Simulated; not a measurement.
## PdPtSe4: single-point calculation

System: PdPtSe4 (6 atoms in the cell).
Method: DFT PBE, scalar-relativistic, plane waves, PAW, spin-polarised.

The structure was made by a generator, so it may or may not be a known phase.

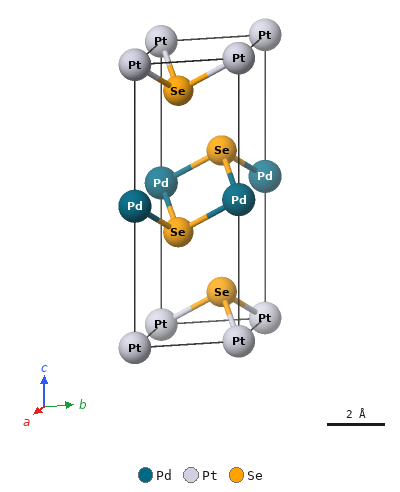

**Figure 1.** The input geometry (ball-and-stick view of the cell of the calculation, seen slightly off an axis). An atom can appear more than once, as a periodic image. Near neighbours in the periodic cell (some may lie outside the picture): Pd has 6 Se at 2.54 Å; Pt has 6 Se at 2.54 Å; Se has 3 Pt at 2.54 Å; Se has 3 Pd at 2.54 Å.

Summary

- outcome: converged
- space group (tolerance 0.01 Å): P-3m1 (164)
- electrons treated: 100
- free energy: −41374.1706 eV
- Fermi energy: 11.850 eV
- gap on the k-point mesh: none (metallic)
- net moment of the cell: 0.00 μB
- integrated absolute moment: 0.00 μB
- pressure: 0.08 GPa
- largest force (length of the vector): 0.009 eV/Å
- hardware: 1 thread of Arm Neoverse V1, 24 GiB of memory available, shared host
- wall time: 25 s
- peak memory: 0.51 GiB

Remarks

The program warns: some starting moments were not kept. Spin–orbit coupling is left out, which matters for Pt.

Input
```yaml
crystal:
  lattice:
    - [3.7892294192, 0.0, 0.0]
    - [-1.8946147096, 3.2815689378, 0.0]
    - [0.0, 0.0, 10.1964801752]
  atoms:
    - { symbol: Pd, position: [0.0, 0.0, 0.5], spin: 1.0 }
    - { symbol: Pt, position: [0.0, 0.0, 0.0], spin: 1.0 }
    - { symbol: Se, position: [0.3333333333, 0.6666666667, 0.1271445198] }
    - { symbol: Se, position: [0.3333333333, 0.6666666667, 0.626691284] }
    - { symbol: Se, position: [0.6666666667, 0.3333333333, 0.373308716] }
    - { symbol: Se, position: [0.6666666667, 0.3333333333, 0.8728554802] }
basis:
  ecutwfc: 420
kpoints:
  mp_grid: { grid: [6, 6, 2] }
hamiltonian:
  xc: pbe
scf:
  occupations: { method: gaussian, width: 0.1 }
  lower_state_search: "off"
output:
  forces: true
  stress: true
  eigenvalues: true
  populations: true
magnetization:
  spin_polarized: true
```

Run as:
```bash
dft run input.yaml --threads 1 --pin off --max-ram 2560MiB --backend cpu --events-out ev --progress --plain --runs-dir out
```

Log
```
Engine: dft, aarch64-unknown-linux-gnu
Pseudopotentials: kind: paw
Pseudopotential: Pd, paw, valence charge 18, recommended cutoff 420 eV (normal), Pd.paw
Pseudopotential: Pt, paw, valence charge 18, recommended cutoff 420 eV (normal), Pt.paw
Pseudopotential: Se, paw, valence charge 16, recommended cutoff 420 eV (normal), Se.paw
Functional definition: PBE
  parameter kappa = 0.804
  parameter beta = 0.06672455060314922
  exchange = pbe_x(kappa = kappa, mu = beta*pi^2/3)
  correlation = pbe_c(beta = beta)
Crystal: 6 atoms, lattice volume = 126.789 Å³
Basis set: ecut = 420 eV, 2471 PW (Γ), exchange–correlation on 54×54×144 points (8 copies of the dense FFT grid, shifted against one another)
Bands: 62, of which v1, the nominal top of the filled ones, is band 50 counted from 1 (49 counted from 0)
Symmetry: 12 space group operations
Space group: P-3m1 (ITA 164), of the structure as read, at distance tolerance 5.0e-5 Å
Magnetic group: BNS 164.85 (UNI 1315), of the structure as read, at distance tolerance 5.0e-5 Å
k-points: 14 of 72
Non-local potential: Pd, projectors of the file, l = 0: 2, l = 1: 2, l = 2: 2, l = 3: 1
Non-local potential: Pt, projectors of the file, l = 0: 3, l = 1: 2, l = 2: 2, l = 3: 1
Non-local potential: Se, projectors of the file, l = 0: 2, l = 1: 2, l = 2: 3, l = 3: 1
PAW form: soft (Blöchl's): semilocal exchange-correlation on the pseudo side does not see the compensation charge
PAW one-centre angular grid: Pd, 590 points (default); XC on 64 Gauss nodes
PAW one-centre angular grid: Pt, 590 points (default); XC on 64 Gauss nodes
PAW one-centre angular grid: Se, 590 points (default); XC on 64 Gauss nodes
Initial density: superposition of atomic densities (chi_scale 0.1, normalization cell)
Starting moments: Σ|m| = 2 μB on 2 of 6 sites
Initial wavefunctions: pseudopotential atomic-orbital guess
Functional: x = pbe(κ = 0.804, μ = 0.2195149727645171), c = pbe(β = 0.06672455060314922)
SCF iter   1: F=—  HF=-41379.026123 eV  |F-HF|=—  |Δ(HF+E_count)|=         —  Δρ=9.16e-2 (↑9.16e-2 ↓5.46e-2)  dr2=3.95e1  dr2_m=8.09e-1  M=0.268 μB ∫|m|=0.560 μB  β_m=0.30  ethr=3.10e-3  ⟨swp⟩=5.5  Hψ=5906  notcnv=0  defer=10
preconditioner: auto → Kerker (q_TF=auto, 2.622 Å⁻¹)  [metal: Δε(μ)=0.051 eV  Ē_g=10.213 eV  σ=0.100 eV  W_gap=0.28  n_scr=38 (ndim 8)  ℏωp=21.9 eV  f_vac=0.023  D(μ)=1.88/eV (n_scr^D=4)]
spin=Collinear: Kerker preconditioning applied to the charge; magnetization (m = ρ↑ − ρ↓) channel mixes plain (no charge-response kernel on spin).
SCF iter   2: F=—  HF=-41374.438210 eV  |F-HF|=—  |Δ(HF+E_count)|=    4.59e0  Δρ=3.82e-2 (↑3.82e-2 ↓2.20e-2)  dr2=2.94e0  dr2_m=4.87e-1  M=0.157 μB ∫|m|=0.390 μB  β_m=0.30  ethr=3.10e-3  ⟨swp⟩=3.0  Hψ=3738  notcnv=0  defer=171
SCF iter   3: F=—  HF=-41374.110774 eV  |F-HF|=—  |Δ(HF+E_count)|=   3.27e-1  Δρ=1.97e-2 (↑1.92e-2 ↓1.97e-2)  dr2=3.11e-1  dr2_m=2.86e-1  M=0.094 μB ∫|m|=0.288 μB  β_m=0.30  ethr=2.94e-3  ⟨swp⟩=2.0  Hψ=2159  notcnv=0  defer=179
SCF iter   4: F=—  HF=-41374.121829 eV  |F-HF|=—  |Δ(HF+E_count)|=   1.11e-2  Δρ=1.42e-2 (↑1.14e-2 ↓1.42e-2)  dr2=1.00e-1  dr2_m=1.63e-1  M=0.060 μB ∫|m|=0.222 μB  β_m=0.30  ethr=3.11e-4  ⟨swp⟩=2.0  Hψ=3008  notcnv=0  defer=183
SCF iter   5: F=—  HF=-41374.144516 eV  |F-HF|=—  |Δ(HF+E_count)|=   2.27e-2  Δρ=8.98e-3 (↑8.98e-3 ↓8.86e-3)  dr2=1.48e-2  dr2_m=9.12e-2  M=0.044 μB ∫|m|=0.174 μB  β_m=0.30  ethr=1.00e-4  ⟨swp⟩=2.0  Hψ=2976  notcnv=0  defer=183
SCF iter   6: F=—  HF=-41374.155280 eV  |F-HF|=—  |Δ(HF+E_count)|=   1.08e-2  Δρ=6.77e-3 (↑6.77e-3 ↓6.60e-3)  dr2=5.85e-3  dr2_m=5.12e-2  M=0.033 μB ∫|m|=0.138 μB  β_m=0.30  ethr=1.48e-5  ⟨swp⟩=1.4  Hψ=1834  notcnv=0  defer=181
Mixer restart at iter 6: flushing history
spin-set hold released at iteration 6 (site moments contracting): the magnetisation degrees of freedom join the quasi-Newton model from the next iteration; the mixer history was flushed
SCF iter   7: F=—  HF=-41374.161778 eV  |F-HF|=—  |Δ(HF+E_count)|=   6.50e-3  Δρ=5.06e-3 (↑5.06e-3 ↓4.99e-3)  dr2=4.29e-3  dr2_m=2.90e-2  M=0.024 μB ∫|m|=0.109 μB  β_m=0.65  ethr=5.85e-6  ⟨swp⟩=1.0  Hψ=1636  notcnv=0  defer=181
SCF iter   8: F=—  HF=-41374.170598 eV  |F-HF|=—  |Δ(HF+E_count)|=   8.82e-3  Δρ=4.16e-4 (↑4.16e-4 ↓1.94e-4)  dr2=1.04e-3  dr2_m=8.32e-5  M=0.000 μB ∫|m|=0.012 μB  β_m=0.79  ethr=4.29e-6  ⟨swp⟩=2.0  Hψ=2449  notcnv=0  defer=181
SCF iter   9: F=—  HF=-41374.170633 eV  |F-HF|=—  |Δ(HF+E_count)|=   3.57e-5  Δρ=2.29e-4 (↑1.48e-4 ↓2.29e-4)  dr2=3.49e-4  dr2_m=8.44e-6  M=-0.000 μB ∫|m|=0.004 μB  β_m=0.76  ethr=1.04e-6  ⟨swp⟩=1.7  Hψ=1764  notcnv=0  defer=184
SCF iter  10: F=—  HF=-41374.170607 eV  |F-HF|=—  |Δ(HF+E_count)|=   2.65e-5  Δρ=9.69e-5 (↑8.58e-5 ↓9.69e-5)  dr2=2.10e-4  dr2_m=3.32e-7  M=-0.000 μB ∫|m|=0.000 μB  β_m=0.70  ethr=3.49e-7  ⟨swp⟩=2.0  Hψ=2786  notcnv=0  defer=184
SCF iter  11: F=—  HF=-41374.170586 eV  |F-HF|=—  |Δ(HF+E_count)|=   2.11e-5  Δρ=4.73e-5 (↑4.73e-5 ↓4.40e-5)  dr2=2.23e-5  dr2_m=1.87e-6  M=-0.000 μB ∫|m|=0.002 μB  β_m=0.85  ethr=2.10e-7  ⟨swp⟩=1.1  Hψ=1566  notcnv=0  defer=184
SCF iter  12: F=—  HF=-41374.170588 eV  |F-HF|=—  |Δ(HF+E_count)|=   2.52e-6  Δρ=2.43e-5 (↑2.04e-5 ↓2.43e-5)  dr2=5.89e-6  dr2_m=1.69e-7  M=-0.000 μB ∫|m|=0.001 μB  β_m=0.73  ethr=2.23e-8  ⟨swp⟩=2.0  Hψ=2724  notcnv=0  defer=184
SCF iter  13: F=—  HF=-41374.170587 eV  |F-HF|=—  |Δ(HF+E_count)|=   1.03e-6  Δρ=7.45e-6 (↑6.15e-6 ↓7.45e-6)  dr2=4.57e-7  dr2_m=8.83e-9  M=0.000 μB ∫|m|=0.000 μB  β_m=0.86  ethr=5.89e-9  ⟨swp⟩=2.0  Hψ=2707  notcnv=0  defer=184
iter 14 did not close the SCF: its close was put off for a magnetic moment that had not settled (scf_convergence_deferred on its scf_iter line)
SCF iter  14: F=-41374.170587 eV  HF=-41374.170587 eV  |F-HF|=9.62e-9  |Δ(HF+E_count)|=   1.21e-7  Δρ=2.74e-6 (↑2.48e-6 ↓2.74e-6)  dr2=8.60e-8  dr2_m=5.72e-10  M=0.000 μB ∫|m|=0.000 μB  β_m=0.93  ethr=1.00e-10  ⟨swp⟩=9.9  Hψ=6860  notcnv=0
iter 15 did not close the SCF: its close was put off for a magnetic moment that had not settled (scf_convergence_deferred on its scf_iter line)
SCF iter  15: F=-41374.170587 eV  HF=-41374.170587 eV  |F-HF|=6.13e-9  |Δ(HF+E_count)|=   2.56e-8  Δρ=1.32e-6 (↑1.23e-6 ↓1.32e-6)  dr2=1.27e-8  dr2_m=2.13e-10  M=0.000 μB ∫|m|=0.000 μB  β_m=0.86  ethr=8.60e-11  ⟨swp⟩=2.0  Hψ=4950  notcnv=0
SCF iter  16: F=-41374.170587 eV  HF=-41374.170587 eV  |F-HF|=1.89e-10  |Δ(HF+E_count)|=  7.71e-10  Δρ=3.39e-7 (↑3.07e-7 ↓3.39e-7)  dr2=5.92e-10  dr2_m=4.79e-11  M=-0.000 μB ∫|m|=0.000 μB  ethr=1.27e-11  ⟨swp⟩=1.2  Hψ=4593  notcnv=0
WARN: the starting moments were not kept: the SCF closed with an absolute magnetisation of 1.3e-5 μB, where they sum to 2 μB in size (2 sites). That is at most 0.1 of that sum. Measured as dr2_m measures the in/out step, that magnetisation stands 1.0e-11 eV from none, at or under the dr2_threshold of 1.0e-7 eV: it is no larger than a step whose dr2_m would equal this threshold. The system may hold no moment; this SCF shows only that its start led to no more than that. To try another start: raise the starting moments (crystal.atoms[].spin, magnetization.per_species, magnetization.initial_magnetization, or on a non-collinear deck that types none of these the spinor_matrix: blocks that start its atoms; where the total moment is fixed, keep their sum and leave initial_magnetization as it is; typed ones take the place of any that the run laid by itself, positive ones on a crystal's lanthanoids without a Hubbard term where scf.initial_density.shell_occupations: [] is typed) or, if the notice of its spin-set hold's release reads "site moments contracting" or "site moments show no strong build", lengthen the hold (scf.mixing.spin_hold: { on: { confirm: 4 } }). Each may lead to a state that holds a moment. A second SCF, from the converged charge density, with the starting moments and any scf.initial_density.shell_occupations laid on it anew, would have followed, and was not run: the deck does not ask for one (magnetization.retry_lost_moments is false, the default). To let it run, set magnetization.retry_lost_moments: true and run the deck again, where that key's refused combinations let it; where memory then withholds it, that run's warning says so.
SCF 1 converged in 16 iterations: F = -41374.170587 eV  dr2 = 5.92e-10
  greatest PAW one-centre occupation: 1.000 electrons in one spin orbital (limit 2), on the Pt atom at site 1 (counted from 0), in its partial waves of l = 0
```

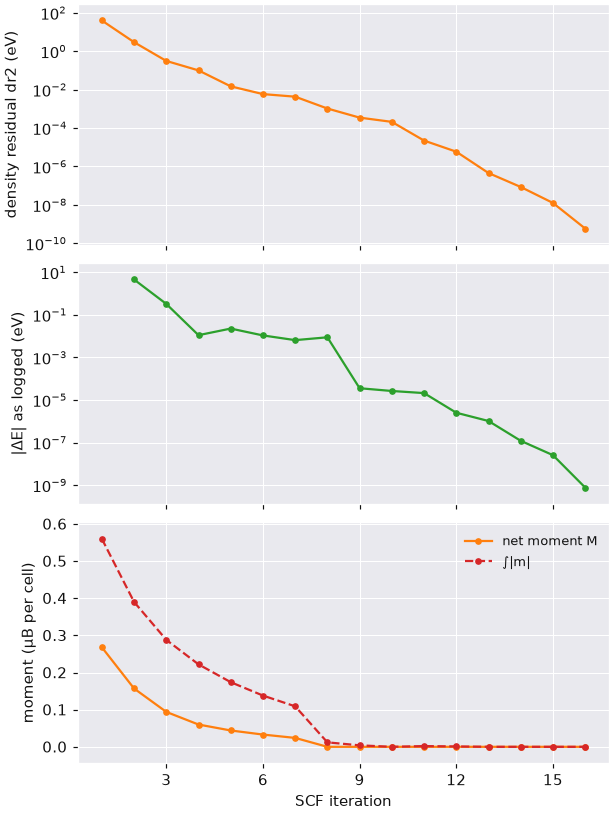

**Figure 2.** Convergence of the self-consistent field: density residual dr2, size of the energy change and magnetic moment against the SCF iteration. The residual falls at every step. The net moment goes from 0.3 to 0.0 μB per cell, and ∫|m| falls to zero.

```
SCF converged after 16 iterations
Magnetization: -0.0000 μB (50.0000 up, 50.0000 down)
Absolute magnetization: 0.0000 μB (∫|ρ↑−ρ↓|, with the PAW one-centre terms)
Spin contamination: 0.0000 ħ² per cell (⟨S²⟩ above its minimum at these occupations)
Per-site moments (μB) at R_I (Å): [(1.6858217872997984e-6, 1.0480136352502376), (-1.8625068954782759e-7, 1.048984206822384), (-9.84190220233662e-7, 1.048984206822384), (-1.582337866823034e-6, 1.0480136352502376), (-1.5823378667915243e-6, 1.0480136352502376), (-9.841902202674277e-7, 1.048984206822384)]
Free energy (F): -41374.170587 eV
Harris-Foulkes:  -41374.170587 eV  (|F-HF|=1.89e-10)
Internal energy: -41374.163886 eV  (E = F + TS)
E sigma→0 (E₀):  -41374.167237 eV
Entropy (-TS):   -0.006702 eV (-1.117 meV/atom)
Fermi energy:    11.849584 eV
--- Per-component energies (eV) ---
  E_band       = -1982.844507
  E_kinetic    = 1619.183803
  E_local      = -14052.665163  (includes V_loc(G=0)·N_el)
  E_nonlocal   = -1963.145670
  E_hartree    = 6533.020577
  E_xc         = -845.743126
  E_vxc        = -905.275844  (∫ρ·V_xc dr)
  E_paw        = -20851.669155  (= ΣΔE_a)
  E_vpaw       = 253.018700  (= ΣTr[D̂ρ^β])
  E_aug_tail   = -0.001999  (compensation charges beyond the density's cutoff)
  E_ewald      = -11813.143152
  E_smearing   = -0.006702  (= −TS)
  E_closure    = -0.000000  (closes the sum)
  Σ components = -41374.170587   (vs F -41374.170587, Δ=0.00e0)
--- Forces (eV/Å), atoms counted from 1 ---
  atom   1  Pd     0.00000000    -0.00000000     0.00000000
  atom   2  Pt     0.00000000     0.00000000     0.00000000
  atom   3  Se    -0.00000000    -0.00000000     0.00927351
  atom   4  Se     0.00000000    -0.00000000     0.00629649
  atom   5  Se    -0.00000000     0.00000000    -0.00629649
  atom   6  Se     0.00000000     0.00000000    -0.00927351
  max |Σ_I F_I| component: 2.31e-18 eV/Å
--- Stress (GPa, compression-positive) ---
        0.113783      -0.000000      -0.000000
        0.000000       0.113783      -0.000000
        0.000000      -0.000000       0.022683
  P = ⅓ Tr σ = 0.0834 GPa (0.834 kbar)
--- Band table (eV; the first three rows and the last of 28) ---
  k-point 0 ↑: bands = ["-87.3275", "-73.6039", "-41.5695", "-41.5695", "-41.4776", "-39.3410", "-39.3410", "-39.2564", "-36.5600", "-36.5600", "-36.5584", "-36.5584", "-36.5546", "-36.5546", "-36.5521", "-36.5521", "-36.5506", "-36.5503", "-36.3262", "-36.3258", "-36.3241", "-36.3241", "-36.3212", "-36.3212", "-36.3103", "-36.3103", "-36.3086", "-36.3086", "-3.1939", "-2.3496", "-1.7443", "-0.6112", "5.3891", "5.9475", "5.9475", "6.4769", "6.4769", "7.1065", "8.2375", "8.2375", "8.3634", "8.3634", "9.2743", "9.5610", "10.3856", "10.5829", "10.5829", "11.1665", "11.1665", "12.5248", "13.0013", "13.0013", "13.8925", "13.8925", "15.7786", "16.1916", "17.0392", "18.3484", "18.8579", "18.8579", "19.5429", "19.5429"]
  k-point 1 ↑: bands = ["-87.3275", "-73.6039", "-41.5695", "-41.5695", "-41.4776", "-39.3410", "-39.3410", "-39.2564", "-36.5600", "-36.5600", "-36.5584", "-36.5584", "-36.5546", "-36.5546", "-36.5521", "-36.5521", "-36.5506", "-36.5503", "-36.3262", "-36.3258", "-36.3241", "-36.3241", "-36.3212", "-36.3212", "-36.3103", "-36.3103", "-36.3086", "-36.3086", "-3.1139", "-2.6304", "-1.1995", "-0.9863", "5.9006", "5.9488", "5.9488", "6.3637", "6.4749", "6.4749", "8.2380", "8.2380", "8.3614", "8.3614", "9.5086", "9.5220", "10.6795", "10.6795", "11.0224", "11.0224", "11.3531", "11.3790", "13.2415", "13.2415", "13.6734", "13.6734", "16.1108", "16.4837", "17.0111", "17.7018", "19.0034", "19.0034", "19.4335", "19.4335"]
  k-point 2 ↑: bands = ["-87.3274", "-73.6038", "-41.5714", "-41.5700", "-41.4775", "-39.3425", "-39.3415", "-39.2563", "-36.5599", "-36.5597", "-36.5588", "-36.5584", "-36.5543", "-36.5542", "-36.5526", "-36.5522", "-36.5505", "-36.5503", "-36.3261", "-36.3259", "-36.3239", "-36.3236", "-36.3218", "-36.3213", "-36.3101", "-36.3099", "-36.3090", "-36.3087", "-2.9226", "-2.1217", "-1.6853", "-0.7019", "5.7114", "5.8614", "6.1107", "6.4812", "6.6110", "7.1075", "7.7692", "8.0378", "8.0445", "8.2383", "8.9801", "9.3351", "10.0092", "10.2560", "10.6166", "10.8250", "11.4479", "11.4988", "12.4672", "13.0681", "13.2226", "13.4173", "16.8278", "17.1407", "17.7350", "18.4152", "18.9496", "19.5477", "19.9386", "20.1069"]
  k-point 13 ↓: bands = ["-87.3273", "-73.6036", "-41.5750", "-41.5750", "-41.4770", "-39.3453", "-39.3453", "-39.2563", "-36.5598", "-36.5593", "-36.5593", "-36.5583", "-36.5547", "-36.5532", "-36.5532", "-36.5524", "-36.5501", "-36.5501", "-36.3260", "-36.3260", "-36.3244", "-36.3222", "-36.3222", "-36.3216", "-36.3099", "-36.3096", "-36.3096", "-36.3085", "-1.5080", "-1.5080", "-1.1540", "-1.1540", "5.6568", "6.0767", "6.0767", "6.4411", "6.4411", "6.6954", "7.6519", "7.6519", "7.8095", "7.8095", "8.4756", "8.5677", "8.8595", "9.1221", "9.7305", "9.7305", "9.8229", "9.8229", "12.5822", "12.5822", "12.9273", "12.9273", "16.9990", "18.0802", "19.6791", "19.7701", "20.1767", "20.1767", "20.3930", "20.3930"]
--- Löwdin populations: 6 sites ---
  site symbol       q [e]    m [muB]
     0     Pd     16.9644     0.0000
     1     Pt     17.4996     0.0000
     2     Se     16.1376    -0.0000
     3     Se     16.4039    -0.0000
     4     Se     16.4039    -0.0000
     5     Se     16.1376    -0.0000
  spilling = 0.004529 (of n_electrons = 100.000000)
```

File populations.tsv
```
# site	symbol	l	j	q_up	q_dn
# orbitals = lowdin
# n_electrons = 100.000000
# spilling = 0.004529
0	Pd	0_4S	-	0.999072	0.999072
0	Pd	1_4P	-	2.998847	2.998847
0	Pd	2_4D	-	4.484299	4.484297
1	Pt	0_5S	-	0.992331	0.992331
1	Pt	0_6S	-	0.387912	0.387912
1	Pt	1_5P	-	2.999001	2.999001
1	Pt	2_5D	-	4.370534	4.370534
2	Se	0_4S	-	0.951224	0.951224
2	Se	1_4P	-	2.117631	2.117632
2	Se	2_3D	-	4.999941	4.999941
3	Se	0_4S	-	0.979145	0.979145
3	Se	1_4P	-	2.222860	2.222861
3	Se	2_3D	-	4.999965	4.999965
4	Se	0_4S	-	0.979145	0.979145
4	Se	1_4P	-	2.222860	2.222861
4	Se	2_3D	-	4.999965	4.999965
5	Se	0_4S	-	0.951224	0.951224
5	Se	1_4P	-	2.117631	2.117632
5	Se	2_3D	-	4.999941	4.999941
```

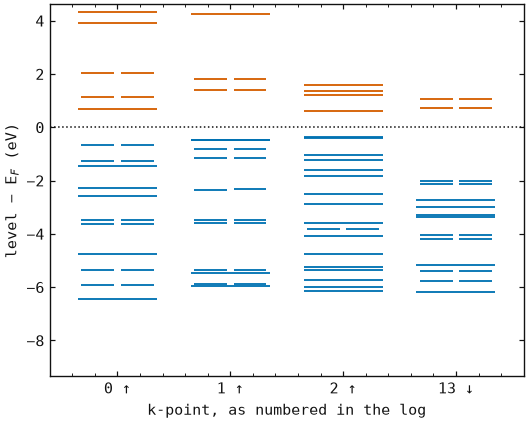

**Figure 3.** Kohn–Sham levels near the Fermi level (dotted) at the few k-points that the log prints; levels within 0.02 eV of each other stand side by side. The system is metallic on the full mesh.
